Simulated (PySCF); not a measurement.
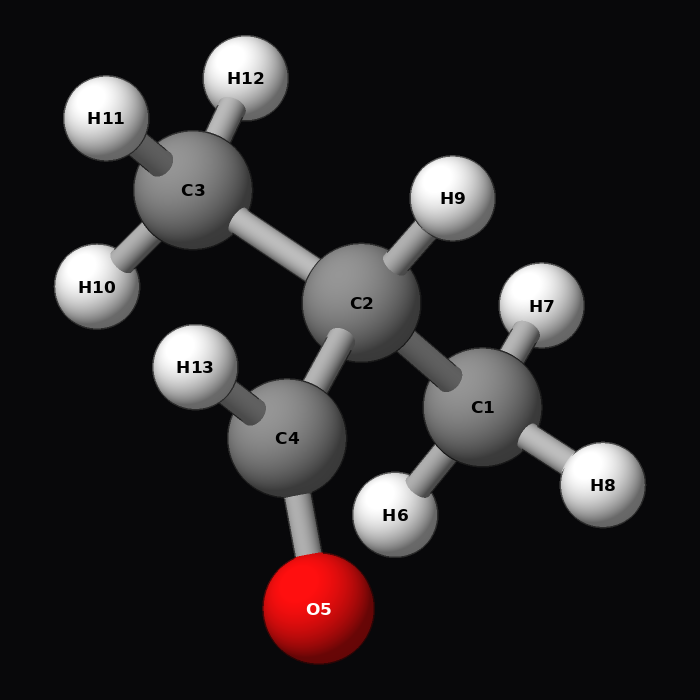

The geometry was computed by an optimisation with PBE0-D3(BJ)/def2-SVP. No frequency run is at hand to confirm it as a minimum. Level of theory: GIAO HF/pcSseg-2 NMR shielding, non-relativistic, gas phase (PySCF 2.14.0). Principal shieldings σ11 ≤ σ22 ≤ σ33, span Ω = σ33 − σ11, skew κ = 3(σiso − σ22)/Ω.

Give the shielding tensors of the O atoms.

| atom | σ11 | σ22 | σ33 | σiso | Ω | κ |
| --- | --- | --- | --- | --- | --- | --- |
| O5 | −901.7 | −471.6 | 393.8 | −326.5 | 1295.6 | 0.34 |

Shieldings and span in ppm.

Time and hardware: the HF/pcSseg-2 NMR shielding run behind this (13 atoms in its input) took 17 s on one thread of Intel Xeon Platinum 8488C, with a peak memory of 1 GiB. The host was shared, so the time is rough.
